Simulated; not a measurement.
**Molecular dynamics of C$_{6}$H$_{10}$ (part 1 of 5)**

- system: C$_{6}$H$_{10}$, SMILES C=C1CC1CC
- method: RKS B3LYP-D4/STO-3G

It belongs to a series of runs on one base structure; here: dynamics from the start.

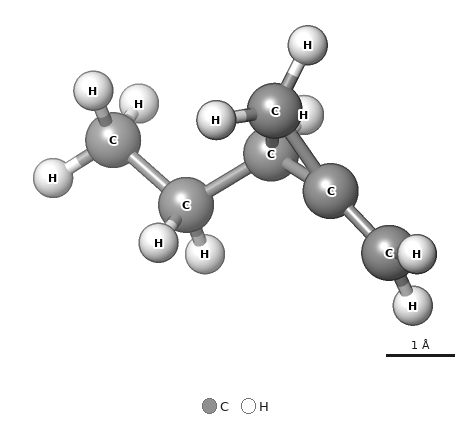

The input geometry (ball-and-stick view, seen at a tilt). Bond lengths as drawn: C–C 1.33 to 1.56 Å and C–H 1.10 Å.

Summary:

```json
{"quantity": "outcome", "value": "finished"}
{"quantity": "mean temperature over the second half", "value": "234 K"}
{"quantity": "trajectory", "value": "400 steps, 400 fs"}
{"quantity": "ensemble", "value": "nve"}
{"quantity": "temperature in the input", "value": "500.0 K"}
{"quantity": "time step", "value": "1.0 fs"}
{"quantity": "potential energy (last step)", "value": "−6306.5229 eV"}
{"quantity": "mean-field energy (last step)", "value": "−6306.0372 eV"}
{"quantity": "largest force (length of the vector) (last step)", "value": "2.866 eV/Å"}
{"quantity": "hardware", "value": "1 thread of Arm Neoverse V1, 24 GiB of memory available, shared host"}
{"quantity": "wall time", "value": "17 min"}
{"quantity": "peak memory", "value": "0.09 GiB"}
```

So short a trajectory is not equilibrated.

Input file:
```yaml
crystal:
  periodic: [false, false, false]
  atoms:
    - { symbol: C, position_ang: [0.619687, -2.233696, -1.507959] }
    - { symbol: C, position_ang: [0.754705, -1.13415, -0.780732] }
    - { symbol: C, position_ang: [1.465248, -0.408811, 0.318051] }
    - { symbol: C, position_ang: [0.279457, 0.245556, -0.443479] }
    - { symbol: C, position_ang: [-1.074872, 0.460585, 0.274658] }
    - { symbol: C, position_ang: [-1.085817, 1.776768, 1.105359] }
    - { symbol: H, position_ang: [-0.150929, -2.323036, -2.284739] }
    - { symbol: H, position_ang: [1.273176, -3.104953, -1.368535] }
    - { symbol: H, position_ang: [1.294622, -0.730566, 1.354405] }
    - { symbol: H, position_ang: [2.476278, -0.022752, 0.132865] }
    - { symbol: H, position_ang: [0.54622, 1.051125, -1.145529] }
    - { symbol: H, position_ang: [-1.273863, -0.39974, 0.936722] }
    - { symbol: H, position_ang: [-1.88211, 0.491807, -0.47925] }
    - { symbol: H, position_ang: [-2.053112, 1.90209, 1.615921] }
    - { symbol: H, position_ang: [-0.289429, 1.759976, 1.864682] }
    - { symbol: H, position_ang: [-0.922061, 2.647196, 0.452061] }
basis:
  gaussian: { orbitals: STO-3G }
hamiltonian:
  xc: b3lyp
  dispersion: d4
md:
  timestep: 1.0
  n_steps: 400
  ensemble: nve
  temperature: 500.0
  initial_velocities: maxwell_boltzmann
  seed: 589696
scf:
  lower_state_search: "off"
```

Command:
```bash
dft run input.yaml --threads 1 --pin off --max-ram 2048MiB --backend cpu --events-out ev --progress --plain --runs-dir out
```

The program's output:
```
Engine: dft, aarch64-unknown-linux-gnu
Functional definition: B3LYP
  parameter a0 = 0.2
  parameter ax = 0.72
  parameter ac = 0.81
  exchange = (1 - a0 - ax)*slater_x + ax*b88_x + a0*exact_x
  correlation = (1 - ac)*vwn_rpa_c + ac*lyp_c
these checks for a lower state are left out or cut short: stability, starts, cluster_reference, orbital_swaps, neighbouring_geometries, increment
611 factors; integrals over basis functions are off by at most 1.5e-5 eV
mean field evaluation 1: about -6306.4568 eV, gradient 6.9e0 eV
mean field evaluation 2: about -6306.4566 eV, gradient 7.5e0 eV
mean field evaluation 4: about -6306.6231 eV, gradient 8.6e-1 eV
mean field evaluation 8: about -6306.4766 eV, gradient 1.5e-2 eV
mean field -6306.47657623 eV, -231.7587394932 hartree, gradient 3.9e-6 eV, S^2 0.000000; 0 other end points of the search recorded, 0 dependent functions left out
the calculation of the forces begins
reference -6306.47680960 eV, -231.7587480693 hartree; 23, 23 occupied and 17, 17 virtual orbitals, 611 factors
md step     0: t =     0.00 fs  T =   500.0 K  F+E_penalty+E_count = -6306.96626694 eV  E_kin = 0.904820 eV  conserved = -6306.06144695 eV  (13 SCF iters)
these checks for a lower state are left out or cut short: stability, starts, cluster_reference, orbital_swaps, neighbouring_geometries, increment
611 factors; integrals over basis functions are off by at most 1.6e-5 eV
mean field evaluation 16: about -6306.5323 eV, gradient 1.6e0 eV
mean field -6306.39354757 eV, -231.7556882460 hartree, gradient 1.3e-6 eV, S^2 0.000000; 0 other end points of the search recorded, 0 dependent functions left out
the calculation of the forces begins
reference -6306.39378114 eV, -231.7556968297 hartree; 23, 23 occupied and 17, 17 virtual orbitals, 611 factors
md step     1: t =     1.00 fs  T =   457.4 K  F+E_penalty+E_count = -6306.88228305 eV  E_kin = 0.827680 eV  conserved = -6306.05460332 eV  (18 SCF iters, 3 dispersion substeps)
[... from here on the SCF iterations and repeated set-up lines of each step are left out, up to the last step ...]
md step     2: t =     2.00 fs  T =   373.5 K  F+E_penalty+E_count = -6306.72137741 eV  E_kin = 0.675905 eV  conserved = -6306.04547255 eV  (18 SCF iters, 3 dispersion substeps)
md step     3: t =     3.00 fs  T =   316.9 K  F+E_penalty+E_count = -6306.61786209 eV  E_kin = 0.573449 eV  conserved = -6306.04441306 eV  (17 SCF iters, 3 dispersion substeps)
md step     4: t =     4.00 fs  T =   298.8 K  F+E_penalty+E_count = -6306.59084437 eV  E_kin = 0.540786 eV  conserved = -6306.05005873 eV  (18 SCF iters, 3 dispersion substeps)
md step     5: t =     5.00 fs  T =   278.7 K  F+E_penalty+E_count = -6306.55847573 eV  E_kin = 0.504303 eV  conserved = -6306.05417266 eV  (18 SCF iters, 3 dispersion substeps)
md step     6: t =     6.00 fs  T =   229.1 K  F+E_penalty+E_count = -6306.46439410 eV  E_kin = 0.414579 eV  conserved = -6306.04981530 eV  (18 SCF iters, 3 dispersion substeps)
md step     7: t =     7.00 fs  T =   187.3 K  F+E_penalty+E_count = -6306.37976362 eV  E_kin = 0.338925 eV  conserved = -6306.04083821 eV  (18 SCF iters, 3 dispersion substeps)
md step     8: t =     8.00 fs  T =   211.6 K  F+E_penalty+E_count = -6306.42757566 eV  E_kin = 0.382908 eV  conserved = -6306.04466749 eV  (18 SCF iters, 3 dispersion substeps)
md step     9: t =     9.00 fs  T =   273.9 K  F+E_penalty+E_count = -6306.55219759 eV  E_kin = 0.495673 eV  conserved = -6306.05652495 eV  (18 SCF iters, 3 dispersion substeps)
md step    10: t =    10.00 fs  T =   292.5 K  F+E_penalty+E_count = -6306.58637504 eV  E_kin = 0.529238 eV  conserved = -6306.05713750 eV  (18 SCF iters, 3 dispersion substeps)
md step    11: t =    11.00 fs  T =   257.3 K  F+E_penalty+E_count = -6306.51402152 eV  E_kin = 0.465566 eV  conserved = -6306.04845518 eV  (18 SCF iters, 3 dispersion substeps)
md step    12: t =    12.00 fs  T =   229.1 K  F+E_penalty+E_count = -6306.45800646 eV  E_kin = 0.414511 eV  conserved = -6306.04349590 eV  (18 SCF iters, 3 dispersion substeps)
md step    13: t =    13.00 fs  T =   246.0 K  F+E_penalty+E_count = -6306.49255589 eV  E_kin = 0.445231 eV  conserved = -6306.04732441 eV  (18 SCF iters, 3 dispersion substeps)
md step    14: t =    14.00 fs  T =   281.4 K  F+E_penalty+E_count = -6306.56307290 eV  E_kin = 0.509151 eV  conserved = -6306.05392152 eV  (18 SCF iters, 3 dispersion substeps)
md step    15: t =    15.00 fs  T =   285.6 K  F+E_penalty+E_count = -6306.57218118 eV  E_kin = 0.516806 eV  conserved = -6306.05537559 eV  (18 SCF iters, 3 dispersion substeps)
md step    16: t =    16.00 fs  T =   253.3 K  F+E_penalty+E_count = -6306.50602605 eV  E_kin = 0.458471 eV  conserved = -6306.04755526 eV  (18 SCF iters, 3 dispersion substeps)
md step    17: t =    17.00 fs  T =   243.7 K  F+E_penalty+E_count = -6306.48258174 eV  E_kin = 0.441020 eV  conserved = -6306.04156214 eV  (18 SCF iters, 3 dispersion substeps)
md step    18: t =    18.00 fs  T =   292.5 K  F+E_penalty+E_count = -6306.58017593 eV  E_kin = 0.529296 eV  conserved = -6306.05087993 eV  (18 SCF iters, 3 dispersion substeps)
md step    19: t =    19.00 fs  T =   338.0 K  F+E_penalty+E_count = -6306.67051406 eV  E_kin = 0.611584 eV  conserved = -6306.05893025 eV  (17 SCF iters, 3 dispersion substeps)
md step    20: t =    20.00 fs  T =   320.6 K  F+E_penalty+E_count = -6306.63428079 eV  E_kin = 0.580259 eV  conserved = -6306.05402172 eV  (18 SCF iters, 3 dispersion substeps)
md step    21: t =    21.00 fs  T =   269.5 K  F+E_penalty+E_count = -6306.53376298 eV  E_kin = 0.487686 eV  conserved = -6306.04607714 eV  (18 SCF iters, 3 dispersion substeps)
md step    22: t =    22.00 fs  T =   243.2 K  F+E_penalty+E_count = -6306.48491657 eV  E_kin = 0.440070 eV  conserved = -6306.04484706 eV  (18 SCF iters, 3 dispersion substeps)
md step    23: t =    23.00 fs  T =   254.3 K  F+E_penalty+E_count = -6306.50971893 eV  E_kin = 0.460213 eV  conserved = -6306.04950610 eV  (18 SCF iters, 3 dispersion substeps)
md step    24: t =    24.00 fs  T =   268.6 K  F+E_penalty+E_count = -6306.54000444 eV  E_kin = 0.486023 eV  conserved = -6306.05398189 eV  (18 SCF iters, 3 dispersion substeps)
md step    25: t =    25.00 fs  T =   253.6 K  F+E_penalty+E_count = -6306.51146504 eV  E_kin = 0.459002 eV  conserved = -6306.05246313 eV  (18 SCF iters, 3 dispersion substeps)
md step    26: t =    26.00 fs  T =   226.7 K  F+E_penalty+E_count = -6306.45481711 eV  E_kin = 0.410322 eV  conserved = -6306.04449478 eV  (18 SCF iters, 3 dispersion substeps)
md step    27: t =    27.00 fs  T =   242.7 K  F+E_penalty+E_count = -6306.48343548 eV  E_kin = 0.439229 eV  conserved = -6306.04420665 eV  (18 SCF iters, 3 dispersion substeps)
md step    28: t =    28.00 fs  T =   299.5 K  F+E_penalty+E_count = -6306.59676280 eV  E_kin = 0.541999 eV  conserved = -6306.05476341 eV  (18 SCF iters, 3 dispersion substeps)
md step    29: t =    29.00 fs  T =   326.8 K  F+E_penalty+E_count = -6306.64866282 eV  E_kin = 0.591323 eV  conserved = -6306.05734013 eV  (18 SCF iters, 3 dispersion substeps)
md step    30: t =    30.00 fs  T =   300.6 K  F+E_penalty+E_count = -6306.59435030 eV  E_kin = 0.543953 eV  conserved = -6306.05039748 eV  (18 SCF iters, 3 dispersion substeps)
md step    31: t =    31.00 fs  T =   266.3 K  F+E_penalty+E_count = -6306.52768017 eV  E_kin = 0.481841 eV  conserved = -6306.04583950 eV  (18 SCF iters, 3 dispersion substeps)
md step    32: t =    32.00 fs  T =   259.5 K  F+E_penalty+E_count = -6306.51730878 eV  E_kin = 0.469608 eV  conserved = -6306.04770053 eV  (18 SCF iters, 3 dispersion substeps)
md step    33: t =    33.00 fs  T =   268.9 K  F+E_penalty+E_count = -6306.53840137 eV  E_kin = 0.486690 eV  conserved = -6306.05171096 eV  (18 SCF iters, 3 dispersion substeps)
md step    34: t =    34.00 fs  T =   264.3 K  F+E_penalty+E_count = -6306.53129489 eV  E_kin = 0.478203 eV  conserved = -6306.05309202 eV  (18 SCF iters, 3 dispersion substeps)
md step    35: t =    35.00 fs  T =   238.6 K  F+E_penalty+E_count = -6306.48029957 eV  E_kin = 0.431725 eV  conserved = -6306.04857473 eV  (18 SCF iters, 3 dispersion substeps)
md step    36: t =    36.00 fs  T =   228.1 K  F+E_penalty+E_count = -6306.45621438 eV  E_kin = 0.412715 eV  conserved = -6306.04349891 eV  (18 SCF iters, 3 dispersion substeps)
md step    37: t =    37.00 fs  T =   263.5 K  F+E_penalty+E_count = -6306.52607317 eV  E_kin = 0.476844 eV  conserved = -6306.04922955 eV  (18 SCF iters, 3 dispersion substeps)
md step    38: t =    38.00 fs  T =   306.4 K  F+E_penalty+E_count = -6306.61066310 eV  E_kin = 0.554422 eV  conserved = -6306.05624095 eV  (18 SCF iters, 3 dispersion substeps)
md step    39: t =    39.00 fs  T =   308.5 K  F+E_penalty+E_count = -6306.61119270 eV  E_kin = 0.558189 eV  conserved = -6306.05300403 eV  (18 SCF iters, 3 dispersion substeps)
md step    40: t =    40.00 fs  T =   285.8 K  F+E_penalty+E_count = -6306.56535034 eV  E_kin = 0.517137 eV  conserved = -6306.04821326 eV  (18 SCF iters, 3 dispersion substeps)
md step    41: t =    41.00 fs  T =   272.3 K  F+E_penalty+E_count = -6306.54156269 eV  E_kin = 0.492849 eV  conserved = -6306.04871359 eV  (18 SCF iters, 3 dispersion substeps)
md step    42: t =    42.00 fs  T =   268.2 K  F+E_penalty+E_count = -6306.53648236 eV  E_kin = 0.485292 eV  conserved = -6306.05119015 eV  (18 SCF iters, 3 dispersion substeps)
md step    43: t =    43.00 fs  T =   254.4 K  F+E_penalty+E_count = -6306.51273186 eV  E_kin = 0.460422 eV  conserved = -6306.05231003 eV  (18 SCF iters, 3 dispersion substeps)
md step    44: t =    44.00 fs  T =   222.7 K  F+E_penalty+E_count = -6306.45356517 eV  E_kin = 0.402994 eV  conserved = -6306.05057167 eV  (18 SCF iters, 3 dispersion substeps)
md step    45: t =    45.00 fs  T =   190.6 K  F+E_penalty+E_count = -6306.39058239 eV  E_kin = 0.344836 eV  conserved = -6306.04574646 eV  (18 SCF iters, 3 dispersion substeps)
md step    46: t =    46.00 fs  T =   192.5 K  F+E_penalty+E_count = -6306.39391514 eV  E_kin = 0.348360 eV  conserved = -6306.04555529 eV  (18 SCF iters, 3 dispersion substeps)
md step    47: t =    47.00 fs  T =   225.8 K  F+E_penalty+E_count = -6306.46166445 eV  E_kin = 0.408540 eV  conserved = -6306.05312401 eV  (18 SCF iters, 3 dispersion substeps)
md step    48: t =    48.00 fs  T =   241.7 K  F+E_penalty+E_count = -6306.49195101 eV  E_kin = 0.437344 eV  conserved = -6306.05460739 eV  (18 SCF iters, 3 dispersion substeps)
md step    49: t =    49.00 fs  T =   228.6 K  F+E_penalty+E_count = -6306.46245316 eV  E_kin = 0.413645 eV  conserved = -6306.04880773 eV  (18 SCF iters, 3 dispersion substeps)
md step    50: t =    50.00 fs  T =   222.0 K  F+E_penalty+E_count = -6306.44965178 eV  E_kin = 0.401753 eV  conserved = -6306.04789842 eV  (18 SCF iters, 3 dispersion substeps)
md step    51: t =    51.00 fs  T =   231.1 K  F+E_penalty+E_count = -6306.46969355 eV  E_kin = 0.418241 eV  conserved = -6306.05145300 eV  (18 SCF iters, 3 dispersion substeps)
md step    52: t =    52.00 fs  T =   232.0 K  F+E_penalty+E_count = -6306.47269376 eV  E_kin = 0.419844 eV  conserved = -6306.05285007 eV  (18 SCF iters, 3 dispersion substeps)
md step    53: t =    53.00 fs  T =   211.7 K  F+E_penalty+E_count = -6306.43448686 eV  E_kin = 0.383122 eV  conserved = -6306.05136503 eV  (18 SCF iters, 3 dispersion substeps)
md step    54: t =    54.00 fs  T =   183.2 K  F+E_penalty+E_count = -6306.37918391 eV  E_kin = 0.331525 eV  conserved = -6306.04765855 eV  (18 SCF iters, 3 dispersion substeps)
md step    55: t =    55.00 fs  T =   176.9 K  F+E_penalty+E_count = -6306.36538373 eV  E_kin = 0.320198 eV  conserved = -6306.04518586 eV  (18 SCF iters, 3 dispersion substeps)
md step    56: t =    56.00 fs  T =   206.6 K  F+E_penalty+E_count = -6306.42426244 eV  E_kin = 0.373805 eV  conserved = -6306.05045740 eV  (18 SCF iters, 3 dispersion substeps)
md step    57: t =    57.00 fs  T =   235.4 K  F+E_penalty+E_count = -6306.48148664 eV  E_kin = 0.425962 eV  conserved = -6306.05552450 eV  (18 SCF iters, 3 dispersion substeps)
md step    58: t =    58.00 fs  T =   232.3 K  F+E_penalty+E_count = -6306.47076093 eV  E_kin = 0.420355 eV  conserved = -6306.05040565 eV  (18 SCF iters, 3 dispersion substeps)
md step    59: t =    59.00 fs  T =   227.8 K  F+E_penalty+E_count = -6306.45883679 eV  E_kin = 0.412175 eV  conserved = -6306.04666153 eV  (18 SCF iters, 3 dispersion substeps)
md step    60: t =    60.00 fs  T =   247.0 K  F+E_penalty+E_count = -6306.49785438 eV  E_kin = 0.446966 eV  conserved = -6306.05088869 eV  (18 SCF iters, 3 dispersion substeps)
md step    61: t =    61.00 fs  T =   264.9 K  F+E_penalty+E_count = -6306.53279410 eV  E_kin = 0.479371 eV  conserved = -6306.05342308 eV  (18 SCF iters, 3 dispersion substeps)
md step    62: t =    62.00 fs  T =   260.3 K  F+E_penalty+E_count = -6306.52254880 eV  E_kin = 0.471030 eV  conserved = -6306.05151927 eV  (17 SCF iters, 3 dispersion substeps)
md step    63: t =    63.00 fs  T =   244.2 K  F+E_penalty+E_count = -6306.49062904 eV  E_kin = 0.441852 eV  conserved = -6306.04877673 eV  (18 SCF iters, 3 dispersion substeps)
md step    64: t =    64.00 fs  T =   239.9 K  F+E_penalty+E_count = -6306.48075866 eV  E_kin = 0.434200 eV  conserved = -6306.04655909 eV  (18 SCF iters, 3 dispersion substeps)
md step    65: t =    65.00 fs  T =   264.0 K  F+E_penalty+E_count = -6306.52575892 eV  E_kin = 0.477795 eV  conserved = -6306.04796387 eV  (18 SCF iters, 3 dispersion substeps)
md step    66: t =    66.00 fs  T =   301.9 K  F+E_penalty+E_count = -6306.60045815 eV  E_kin = 0.546392 eV  conserved = -6306.05406613 eV  (18 SCF iters, 3 dispersion substeps)
md step    67: t =    67.00 fs  T =   312.5 K  F+E_penalty+E_count = -6306.62049510 eV  E_kin = 0.565540 eV  conserved = -6306.05495527 eV  (18 SCF iters, 3 dispersion substeps)
md step    68: t =    68.00 fs  T =   291.5 K  F+E_penalty+E_count = -6306.57605926 eV  E_kin = 0.527591 eV  conserved = -6306.04846853 eV  (17 SCF iters, 3 dispersion substeps)
md step    69: t =    69.00 fs  T =   278.5 K  F+E_penalty+E_count = -6306.55222183 eV  E_kin = 0.503974 eV  conserved = -6306.04824751 eV  (18 SCF iters, 3 dispersion substeps)
md step    70: t =    70.00 fs  T =   276.4 K  F+E_penalty+E_count = -6306.55375550 eV  E_kin = 0.500138 eV  conserved = -6306.05361795 eV  (18 SCF iters, 3 dispersion substeps)
md step    71: t =    71.00 fs  T =   251.0 K  F+E_penalty+E_count = -6306.50781109 eV  E_kin = 0.454225 eV  conserved = -6306.05358627 eV  (18 SCF iters, 3 dispersion substeps)
md step    72: t =    72.00 fs  T =   199.2 K  F+E_penalty+E_count = -6306.40970727 eV  E_kin = 0.360478 eV  conserved = -6306.04922976 eV  (18 SCF iters, 3 dispersion substeps)
md step    73: t =    73.00 fs  T =   153.2 K  F+E_penalty+E_count = -6306.32263348 eV  E_kin = 0.277181 eV  conserved = -6306.04545254 eV  (18 SCF iters, 3 dispersion substeps)
md step    74: t =    74.00 fs  T =   144.0 K  F+E_penalty+E_count = -6306.30553850 eV  E_kin = 0.260574 eV  conserved = -6306.04496462 eV  (18 SCF iters, 3 dispersion substeps)
md step    75: t =    75.00 fs  T =   172.8 K  F+E_penalty+E_count = -6306.36268763 eV  E_kin = 0.312623 eV  conserved = -6306.05006493 eV  (18 SCF iters, 3 dispersion substeps)
md step    76: t =    76.00 fs  T =   201.6 K  F+E_penalty+E_count = -6306.41946081 eV  E_kin = 0.364746 eV  conserved = -6306.05471522 eV  (18 SCF iters, 3 dispersion substeps)
md step    77: t =    77.00 fs  T =   202.8 K  F+E_penalty+E_count = -6306.41666030 eV  E_kin = 0.366964 eV  conserved = -6306.04969608 eV  (18 SCF iters, 3 dispersion substeps)
md step    78: t =    78.00 fs  T =   210.4 K  F+E_penalty+E_count = -6306.42537892 eV  E_kin = 0.380741 eV  conserved = -6306.04463742 eV  (18 SCF iters, 3 dispersion substeps)
md step    79: t =    79.00 fs  T =   254.0 K  F+E_penalty+E_count = -6306.51101355 eV  E_kin = 0.459560 eV  conserved = -6306.05145345 eV  (18 SCF iters, 3 dispersion substeps)
```
